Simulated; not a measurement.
**Molecular dynamics of C₃H₆OSSi (part 1 of 3)**

The run: molecular dynamics of C₃H₆OSSi. Method and program: RKS PBE0/def2-SVP.

It belongs to a series of runs on one base structure; here: dynamics from the highest image of the converged band. Figures and captions count atoms from 1; the log counts them from 0 in places.

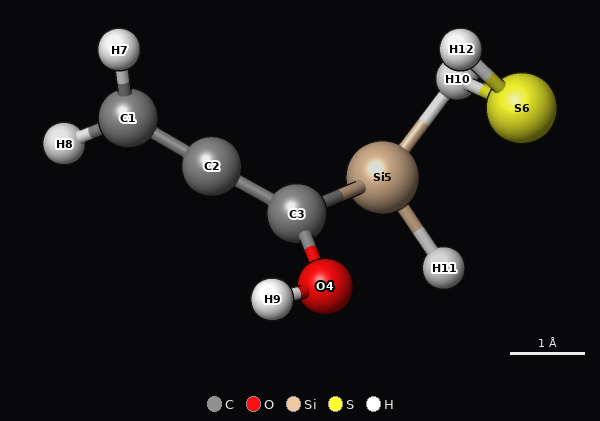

The starting structure (ball-and-stick view, seen at a tilt; atoms are numbered from 1 in the order of the input). Bond lengths as drawn: C–C 1.31 to 1.32 Å, C–H 1.10 Å, C–O 1.36 Å, C–Si 1.89 Å, H–O 0.97 Å, H–S 1.35 to 1.59 Å and H–Si 1.51 to 1.68 Å.

**The input**
```yaml
crystal:
  periodic: [false, false, false]
  atoms:
    - { symbol: C, position_ang: [-2.435754, 0.370399, -0.426796] }
    - { symbol: C, position_ang: [-1.238279, -0.156598, -0.348923] }
    - { symbol: C, position_ang: [-0.010879, -0.645189, -0.28849] }
    - { symbol: O, position_ang: [0.312301, -1.918263, 0.06636] }
    - { symbol: Si, position_ang: [1.37904, 0.535652, -0.796437] }
    - { symbol: S, position_ang: [2.566978, 0.688148, 1.430181] }
    - { symbol: H, position_ang: [-2.901157, 0.869908, 0.432092] }
    - { symbol: H, position_ang: [-3.02003, 0.337125, -1.354743] }
    - { symbol: H, position_ang: [-0.501271, -2.410384, 0.238729] }
    - { symbol: H, position_ang: [2.017241, 1.651086, 0.290412] }
    - { symbol: H, position_ang: [2.480534, -0.357946, -1.304358] }
    - { symbol: H, position_ang: [1.428174, 0.980762, 2.096074] }
basis:
  gaussian: { orbitals: def2-SVP }
hamiltonian:
  xc: pbe0
md:
  timestep: 0.5
  n_steps: 200
  ensemble: nve
  temperature: 100.0
  initial_velocities: maxwell_boltzmann
  seed: 12041
```

Run on 2 threads of Arm Neoverse V1, 24 GiB of memory available, shared host.

Launch command:
```bash
dft run input.yaml --threads 2 --pin off --max-ram 3072MiB --backend cpu --events-out ev --progress --plain --runs-dir out
```

**Log**
```
Engine: dft, aarch64-unknown-linux-gnu
Functional definition: PBE0
  parameter a = 0.25
  parameter kappa = 0.804
  parameter beta = 0.06672455060314922
  exchange = (1 - a)*pbe_x(kappa = kappa, mu = beta*pi^2/3) + a*exact_x
  correlation = pbe_c(beta = beta)
1316 factors; integrals over basis functions are off by at most 3.6e-4 eV
mean field evaluation 1: about -23937.1099 eV, gradient 4.5e1 eV
mean field evaluation 2: about -23935.9775 eV, gradient 5.0e1 eV
mean field evaluation 4: about -23941.9970 eV, gradient 2.7e0 eV
mean field evaluation 8: about -23942.0439 eV, gradient 7.6e-2 eV
mean field evaluation 16: about -23942.0439 eV, gradient 2.2e-5 eV
mean field -23942.04388406 eV, -879.8538842389 hartree, gradient 2.2e-5 eV, S^2 0.000000; 0 other end points of the search recorded, 0 dependent functions left out
the calculation of the forces begins
reference -23942.04391357 eV, -879.8538853235 hartree; 31, 31 occupied and 91, 91 virtual orbitals, 1316 factors
md step     0: t =     0.00 fs  T =   100.0 K  F+E_penalty+E_count = -23942.04388406 eV  E_kin = 0.129260 eV  conserved = -23941.91462406 eV  (29 SCF iters)
these checks for a lower state are left out or cut short: starts, cluster_reference, orbital_swaps, neighbouring_geometries, increment
1316 factors; integrals over basis functions are off by at most 3.7e-4 eV
mean field -23942.04127416 eV, -879.8537883269 hartree, gradient 8.5e-6 eV, S^2 0.000000; 0 other end points of the search recorded, 0 dependent functions left out
the calculation of the forces begins
reference -23942.04130372 eV, -879.8537894133 hartree; 31, 31 occupied and 91, 91 virtual orbitals, 1316 factors
md step     1: t =     0.50 fs  T =    98.0 K  F+E_penalty+E_count = -23942.04127416 eV  E_kin = 0.126704 eV  conserved = -23941.91457029 eV  (34 SCF iters)
[... from here on the SCF iterations and repeated set-up lines of each step are left out, up to the last step ...]
md step     2: t =     1.00 fs  T =    92.7 K  F+E_penalty+E_count = -23942.03428814 eV  E_kin = 0.119843 eV  conserved = -23941.91444466 eV  (34 SCF iters)
md step     3: t =     1.50 fs  T =    85.5 K  F+E_penalty+E_count = -23942.02487834 eV  E_kin = 0.110577 eV  conserved = -23941.91430149 eV  (34 SCF iters)
md step     4: t =     2.00 fs  T =    78.2 K  F+E_penalty+E_count = -23942.01529132 eV  E_kin = 0.101099 eV  conserved = -23941.91419209 eV  (26 SCF iters)
md step     5: t =     2.50 fs  T =    72.0 K  F+E_penalty+E_count = -23942.00725653 eV  E_kin = 0.093108 eV  conserved = -23941.91414864 eV  (26 SCF iters)
md step     6: t =     3.00 fs  T =    67.5 K  F+E_penalty+E_count = -23942.00146759 eV  E_kin = 0.087290 eV  conserved = -23941.91417808 eV  (27 SCF iters)
md step     7: t =     3.50 fs  T =    64.4 K  F+E_penalty+E_count = -23941.99747373 eV  E_kin = 0.083213 eV  conserved = -23941.91426024 eV  (27 SCF iters)
md step     8: t =     4.00 fs  T =    61.6 K  F+E_penalty+E_count = -23941.99400657 eV  E_kin = 0.079654 eV  conserved = -23941.91435222 eV  (27 SCF iters)
md step     9: t =     4.50 fs  T =    58.2 K  F+E_penalty+E_count = -23941.98966549 eV  E_kin = 0.075265 eV  conserved = -23941.91440096 eV  (27 SCF iters)
md step    10: t =     5.00 fs  T =    53.7 K  F+E_penalty+E_count = -23941.98374345 eV  E_kin = 0.069376 eV  conserved = -23941.91436730 eV  (27 SCF iters)
md step    11: t =     5.50 fs  T =    48.4 K  F+E_penalty+E_count = -23941.97681201 eV  E_kin = 0.062558 eV  conserved = -23941.91425412 eV  (27 SCF iters)
md step    12: t =     6.00 fs  T =    43.7 K  F+E_penalty+E_count = -23941.97064654 eV  E_kin = 0.056529 eV  conserved = -23941.91411757 eV  (27 SCF iters)
md step    13: t =     6.50 fs  T =    41.2 K  F+E_penalty+E_count = -23941.96734990 eV  E_kin = 0.053309 eV  conserved = -23941.91404047 eV  (27 SCF iters)
md step    14: t =     7.00 fs  T =    41.8 K  F+E_penalty+E_count = -23941.96809703 eV  E_kin = 0.054020 eV  conserved = -23941.91407702 eV  (27 SCF iters)
md step    15: t =     7.50 fs  T =    45.0 K  F+E_penalty+E_count = -23941.97233167 eV  E_kin = 0.058122 eV  conserved = -23941.91420918 eV  (27 SCF iters)
md step    16: t =     8.00 fs  T =    49.2 K  F+E_penalty+E_count = -23941.97802210 eV  E_kin = 0.063659 eV  conserved = -23941.91436296 eV  (27 SCF iters)
md step    17: t =     8.50 fs  T =    52.9 K  F+E_penalty+E_count = -23941.98277669 eV  E_kin = 0.068316 eV  conserved = -23941.91446039 eV  (27 SCF iters)
md step    18: t =     9.00 fs  T =    54.6 K  F+E_penalty+E_count = -23941.98503878 eV  E_kin = 0.070573 eV  conserved = -23941.91446567 eV  (27 SCF iters)
md step    19: t =     9.50 fs  T =    54.4 K  F+E_penalty+E_count = -23941.98466464 eV  E_kin = 0.070271 eV  conserved = -23941.91439330 eV  (26 SCF iters)
md step    20: t =    10.00 fs  T =    53.0 K  F+E_penalty+E_count = -23941.98273198 eV  E_kin = 0.068445 eV  conserved = -23941.91428745 eV  (29 SCF iters)
md step    21: t =    10.50 fs  T =    51.6 K  F+E_penalty+E_count = -23941.98086746 eV  E_kin = 0.066671 eV  conserved = -23941.91419636 eV  (27 SCF iters)
md step    22: t =    11.00 fs  T =    51.3 K  F+E_penalty+E_count = -23941.98048624 eV  E_kin = 0.066331 eV  conserved = -23941.91415534 eV  (27 SCF iters)
md step    23: t =    11.50 fs  T =    52.6 K  F+E_penalty+E_count = -23941.98222453 eV  E_kin = 0.068046 eV  conserved = -23941.91417898 eV  (27 SCF iters)
md step    24: t =    12.00 fs  T =    55.3 K  F+E_penalty+E_count = -23941.98570483 eV  E_kin = 0.071446 eV  conserved = -23941.91425844 eV  (27 SCF iters)
md step    25: t =    12.50 fs  T =    58.3 K  F+E_penalty+E_count = -23941.98968293 eV  E_kin = 0.075321 eV  conserved = -23941.91436227 eV  (27 SCF iters)
md step    26: t =    13.00 fs  T =    60.4 K  F+E_penalty+E_count = -23941.99255674 eV  E_kin = 0.078114 eV  conserved = -23941.91444320 eV  (26 SCF iters)
md step    27: t =    13.50 fs  T =    60.8 K  F+E_penalty+E_count = -23941.99310884 eV  E_kin = 0.078653 eV  conserved = -23941.91445564 eV  (26 SCF iters)
md step    28: t =    14.00 fs  T =    59.4 K  F+E_penalty+E_count = -23941.99119373 eV  E_kin = 0.076809 eV  conserved = -23941.91438425 eV  (27 SCF iters)
md step    29: t =    14.50 fs  T =    57.0 K  F+E_penalty+E_count = -23941.98795489 eV  E_kin = 0.073694 eV  conserved = -23941.91426139 eV  (27 SCF iters)
md step    30: t =    15.00 fs  T =    55.0 K  F+E_penalty+E_count = -23941.98529820 eV  E_kin = 0.071139 eV  conserved = -23941.91415896 eV  (27 SCF iters)
md step    31: t =    15.50 fs  T =    54.7 K  F+E_penalty+E_count = -23941.98479401 eV  E_kin = 0.070652 eV  conserved = -23941.91414205 eV  (27 SCF iters)
md step    32: t =    16.00 fs  T =    56.1 K  F+E_penalty+E_count = -23941.98670407 eV  E_kin = 0.072485 eV  conserved = -23941.91421874 eV  (27 SCF iters)
md step    33: t =    16.50 fs  T =    58.4 K  F+E_penalty+E_count = -23941.98986047 eV  E_kin = 0.075527 eV  conserved = -23941.91433333 eV  (27 SCF iters)
md step    34: t =    17.00 fs  T =    60.4 K  F+E_penalty+E_count = -23941.99249785 eV  E_kin = 0.078089 eV  conserved = -23941.91440911 eV  (28 SCF iters)
md step    35: t =    17.50 fs  T =    61.1 K  F+E_penalty+E_count = -23941.99341620 eV  E_kin = 0.079016 eV  conserved = -23941.91440004 eV  (34 SCF iters)
md step    36: t =    18.00 fs  T =    60.6 K  F+E_penalty+E_count = -23941.99270112 eV  E_kin = 0.078389 eV  conserved = -23941.91431201 eV  (35 SCF iters)
md step    37: t =    18.50 fs  T =    59.9 K  F+E_penalty+E_count = -23941.99166728 eV  E_kin = 0.077479 eV  conserved = -23941.91418789 eV  (27 SCF iters)
md step    38: t =    19.00 fs  T =    60.5 K  F+E_penalty+E_count = -23941.99221782 eV  E_kin = 0.078138 eV  conserved = -23941.91407941 eV  (27 SCF iters)
md step    39: t =    19.50 fs  T =    63.4 K  F+E_penalty+E_count = -23941.99603539 eV  E_kin = 0.082009 eV  conserved = -23941.91402605 eV  (27 SCF iters)
md step    40: t =    20.00 fs  T =    69.6 K  F+E_penalty+E_count = -23942.00395093 eV  E_kin = 0.089907 eV  conserved = -23941.91404433 eV  (27 SCF iters)
md step    41: t =    20.50 fs  T =    78.6 K  F+E_penalty+E_count = -23942.01567489 eV  E_kin = 0.101550 eV  conserved = -23941.91412504 eV  (30 SCF iters)
md step    42: t =    21.00 fs  T =    89.5 K  F+E_penalty+E_count = -23942.02994317 eV  E_kin = 0.115707 eV  conserved = -23941.91423574 eV  (34 SCF iters)
md step    43: t =    21.50 fs  T =   101.1 K  F+E_penalty+E_count = -23942.04504205 eV  E_kin = 0.130715 eV  conserved = -23941.91432736 eV  (34 SCF iters)
md step    44: t =    22.00 fs  T =   112.4 K  F+E_penalty+E_count = -23942.05958673 eV  E_kin = 0.145237 eV  conserved = -23941.91434951 eV  (34 SCF iters)
md step    45: t =    22.50 fs  T =   123.0 K  F+E_penalty+E_count = -23942.07329303 eV  E_kin = 0.159017 eV  conserved = -23941.91427617 eV  (34 SCF iters)
md step    46: t =    23.00 fs  T =   134.0 K  F+E_penalty+E_count = -23942.08735209 eV  E_kin = 0.173223 eV  conserved = -23941.91412897 eV  (34 SCF iters)
md step    47: t =    23.50 fs  T =   147.1 K  F+E_penalty+E_count = -23942.10406980 eV  E_kin = 0.190093 eV  conserved = -23941.91397688 eV  (34 SCF iters)
md step    48: t =    24.00 fs  T =   163.9 K  F+E_penalty+E_count = -23942.12580631 eV  E_kin = 0.211908 eV  conserved = -23941.91389788 eV  (34 SCF iters)
md step    49: t =    24.50 fs  T =   185.6 K  F+E_penalty+E_count = -23942.15380570 eV  E_kin = 0.239883 eV  conserved = -23941.91392284 eV  (34 SCF iters)
md step    50: t =    25.00 fs  T =   211.8 K  F+E_penalty+E_count = -23942.18773790 eV  E_kin = 0.273726 eV  conserved = -23941.91401164 eV  (34 SCF iters)
md step    51: t =    25.50 fs  T =   241.5 K  F+E_penalty+E_count = -23942.22630672 eV  E_kin = 0.312224 eV  conserved = -23941.91408271 eV  (34 SCF iters)
md step    52: t =    26.00 fs  T =   274.2 K  F+E_penalty+E_count = -23942.26847801 eV  E_kin = 0.354406 eV  conserved = -23941.91407215 eV  (34 SCF iters)
md step    53: t =    26.50 fs  T =   309.8 K  F+E_penalty+E_count = -23942.31447342 eV  E_kin = 0.400505 eV  conserved = -23941.91396831 eV  (34 SCF iters)
md step    54: t =    27.00 fs  T =   349.8 K  F+E_penalty+E_count = -23942.36598273 eV  E_kin = 0.452174 eV  conserved = -23941.91380826 eV  (34 SCF iters)
md step    55: t =    27.50 fs  T =   396.1 K  F+E_penalty+E_count = -23942.42561918 eV  E_kin = 0.511968 eV  conserved = -23941.91365147 eV  (34 SCF iters)
md step    56: t =    28.00 fs  T =   450.6 K  F+E_penalty+E_count = -23942.49600366 eV  E_kin = 0.582450 eV  conserved = -23941.91355357 eV  (33 SCF iters)
md step    57: t =    28.50 fs  T =   514.7 K  F+E_penalty+E_count = -23942.57888872 eV  E_kin = 0.665337 eV  conserved = -23941.91355171 eV  (33 SCF iters)
md step    58: t =    29.00 fs  T =   588.7 K  F+E_penalty+E_count = -23942.67458111 eV  E_kin = 0.760926 eV  conserved = -23941.91365535 eV  (33 SCF iters)
md step    59: t =    29.50 fs  T =   671.5 K  F+E_penalty+E_count = -23942.78179096 eV  E_kin = 0.867941 eV  conserved = -23941.91384952 eV  (29 SCF iters)
md step    60: t =    30.00 fs  T =   761.1 K  F+E_penalty+E_count = -23942.89791364 eV  E_kin = 0.983820 eV  conserved = -23941.91409374 eV  (32 SCF iters)
md step    61: t =    30.50 fs  T =   855.1 K  F+E_penalty+E_count = -23943.01968813 eV  E_kin = 1.105351 eV  conserved = -23941.91433669 eV  (33 SCF iters)
md step    62: t =    31.00 fs  T =   951.2 K  F+E_penalty+E_count = -23943.14401480 eV  E_kin = 1.229477 eV  conserved = -23941.91453763 eV  (33 SCF iters)
md step    63: t =    31.50 fs  T =  1047.4 K  F+E_penalty+E_count = -23943.26858375 eV  E_kin = 1.353893 eV  conserved = -23941.91469035 eV  (32 SCF iters)
md step    64: t =    32.00 fs  T =  1142.7 K  F+E_penalty+E_count = -23943.39192052 eV  E_kin = 1.477081 eV  conserved = -23941.91483982 eV  (33 SCF iters)
md step    65: t =    32.50 fs  T =  1236.0 K  F+E_penalty+E_count = -23943.51267949 eV  E_kin = 1.597626 eV  conserved = -23941.91505314 eV  (32 SCF iters)
md step    66: t =    33.00 fs  T =  1325.4 K  F+E_penalty+E_count = -23943.62860196 eV  E_kin = 1.713235 eV  conserved = -23941.91536684 eV  (33 SCF iters)
md step    67: t =    33.50 fs  T =  1408.2 K  F+E_penalty+E_count = -23943.73593932 eV  E_kin = 1.820192 eV  conserved = -23941.91574719 eV  (33 SCF iters)
md step    68: t =    34.00 fs  T =  1480.6 K  F+E_penalty+E_count = -23943.82992513 eV  E_kin = 1.913823 eV  conserved = -23941.91610251 eV  (33 SCF iters)
md step    69: t =    34.50 fs  T =  1539.3 K  F+E_penalty+E_count = -23943.90610391 eV  E_kin = 1.989762 eV  conserved = -23941.91634159 eV  (33 SCF iters)
md step    70: t =    35.00 fs  T =  1582.3 K  F+E_penalty+E_count = -23943.96168396 eV  E_kin = 2.045262 eV  conserved = -23941.91642198 eV  (33 SCF iters)
md step    71: t =    35.50 fs  T =  1609.0 K  F+E_penalty+E_count = -23943.99618441 eV  E_kin = 2.079824 eV  conserved = -23941.91636010 eV  (33 SCF iters)
md step    72: t =    36.00 fs  T =  1620.8 K  F+E_penalty+E_count = -23944.01119998 eV  E_kin = 2.094991 eV  conserved = -23941.91620924 eV  (33 SCF iters)
md step    73: t =    36.50 fs  T =  1619.6 K  F+E_penalty+E_count = -23944.00958482 eV  E_kin = 2.093554 eV  conserved = -23941.91603116 eV  (33 SCF iters)
md step    74: t =    37.00 fs  T =  1608.1 K  F+E_penalty+E_count = -23943.99449018 eV  E_kin = 2.078613 eV  conserved = -23941.91587677 eV  (33 SCF iters)
md step    75: t =    37.50 fs  T =  1588.1 K  F+E_penalty+E_count = -23943.96858208 eV  E_kin = 2.052811 eV  conserved = -23941.91577157 eV  (33 SCF iters)
md step    76: t =    38.00 fs  T =  1561.1 K  F+E_penalty+E_count = -23943.93363384 eV  E_kin = 2.017917 eV  conserved = -23941.91571694 eV  (34 SCF iters)
md step    77: t =    38.50 fs  T =  1527.8 K  F+E_penalty+E_count = -23943.89054050 eV  E_kin = 1.974853 eV  conserved = -23941.91568746 eV  (28 SCF iters)
md step    78: t =    39.00 fs  T =  1488.6 K  F+E_penalty+E_count = -23943.83974606 eV  E_kin = 1.924105 eV  conserved = -23941.91564109 eV  (34 SCF iters)
md step    79: t =    39.50 fs  T =  1443.9 K  F+E_penalty+E_count = -23943.78192963 eV  E_kin = 1.866394 eV  conserved = -23941.91553604 eV  (34 SCF iters)
md step    80: t =    40.00 fs  T =  1395.1 K  F+E_penalty+E_count = -23943.71864812 eV  E_kin = 1.803288 eV  conserved = -23941.91536008 eV  (34 SCF iters)
md step    81: t =    40.50 fs  T =  1344.1 K  F+E_penalty+E_count = -23943.65250912 eV  E_kin = 1.737360 eV  conserved = -23941.91514912 eV  (34 SCF iters)
md step    82: t =    41.00 fs  T =  1293.2 K  F+E_penalty+E_count = -23943.58660115 eV  E_kin = 1.671623 eV  conserved = -23941.91497804 eV  (34 SCF iters)
md step    83: t =    41.50 fs  T =  1244.4 K  F+E_penalty+E_count = -23943.52336583 eV  E_kin = 1.608453 eV  conserved = -23941.91491267 eV  (34 SCF iters)
md step    84: t =    42.00 fs  T =  1198.1 K  F+E_penalty+E_count = -23943.46362174 eV  E_kin = 1.548662 eV  conserved = -23941.91496005 eV  (33 SCF iters)
md step    85: t =    42.50 fs  T =  1153.8 K  F+E_penalty+E_count = -23943.40646470 eV  E_kin = 1.491402 eV  conserved = -23941.91506279 eV  (34 SCF iters)
md step    86: t =    43.00 fs  T =  1110.2 K  F+E_penalty+E_count = -23943.35012892 eV  E_kin = 1.434986 eV  conserved = -23941.91514251 eV  (34 SCF iters)
md step    87: t =    43.50 fs  T =  1066.1 K  F+E_penalty+E_count = -23943.29317315 eV  E_kin = 1.378020 eV  conserved = -23941.91515364 eV  (34 SCF iters)
md step    88: t =    44.00 fs  T =  1021.3 K  F+E_penalty+E_count = -23943.23521636 eV  E_kin = 1.320117 eV  conserved = -23941.91509938 eV  (34 SCF iters)
md step    89: t =    44.50 fs  T =   976.3 K  F+E_penalty+E_count = -23943.17692208 eV  E_kin = 1.261905 eV  conserved = -23941.91501736 eV  (34 SCF iters)
md step    90: t =    45.00 fs  T =   931.8 K  F+E_penalty+E_count = -23943.11943348 eV  E_kin = 1.204480 eV  conserved = -23941.91495362 eV  (33 SCF iters)
md step    91: t =    45.50 fs  T =   888.7 K  F+E_penalty+E_count = -23943.06366523 eV  E_kin = 1.148724 eV  conserved = -23941.91494077 eV  (32 SCF iters)
md step    92: t =    46.00 fs  T =   847.0 K  F+E_penalty+E_count = -23943.00978794 eV  E_kin = 1.094799 eV  conserved = -23941.91498870 eV  (33 SCF iters)
md step    93: t =    46.50 fs  T =   806.1 K  F+E_penalty+E_count = -23942.95707447 eV  E_kin = 1.041993 eV  conserved = -23941.91508193 eV  (34 SCF iters)
md step    94: t =    47.00 fs  T =   765.1 K  F+E_penalty+E_count = -23942.90416115 eV  E_kin = 0.988982 eV  conserved = -23941.91517936 eV  (31 SCF iters)
md step    95: t =    47.50 fs  T =   723.0 K  F+E_penalty+E_count = -23942.84971123 eV  E_kin = 0.934489 eV  conserved = -23941.91522174 eV  (34 SCF iters)
md step    96: t =    48.00 fs  T =   679.4 K  F+E_penalty+E_count = -23942.79336611 eV  E_kin = 0.878221 eV  conserved = -23941.91514464 eV  (34 SCF iters)
md step    97: t =    48.50 fs  T =   635.8 K  F+E_penalty+E_count = -23942.73673251 eV  E_kin = 0.821826 eV  conserved = -23941.91490650 eV  (34 SCF iters)
md step    98: t =    49.00 fs  T =   595.3 K  F+E_penalty+E_count = -23942.68396632 eV  E_kin = 0.769444 eV  conserved = -23941.91452249 eV  (34 SCF iters)
md step    99: t =    49.50 fs  T =   562.7 K  F+E_penalty+E_count = -23942.64147631 eV  E_kin = 0.727402 eV  conserved = -23941.91407416 eV  (34 SCF iters)
md step   100: t =    50.00 fs  T =   543.8 K  F+E_penalty+E_count = -23942.61660015 eV  E_kin = 0.702915 eV  conserved = -23941.91368557 eV  (34 SCF iters)
md step   101: t =    50.50 fs  T =   543.2 K  F+E_penalty+E_count = -23942.61565925 eV  E_kin = 0.702191 eV  conserved = -23941.91346807 eV  (34 SCF iters)
md step   102: t =    51.00 fs  T =   563.8 K  F+E_penalty+E_count = -23942.64222082 eV  E_kin = 0.728744 eV  conserved = -23941.91347648 eV  (33 SCF iters)
md step   103: t =    51.50 fs  T =   605.4 K  F+E_penalty+E_count = -23942.69624704 eV  E_kin = 0.782546 eV  conserved = -23941.91370137 eV  (34 SCF iters)
```

Cost: the PBE0/def2-SVP dynamics run behind this (12 atoms in its input) took 13 min (wall time) on 2 threads of Arm Neoverse V1. The machine was shared, and the program was a development build.
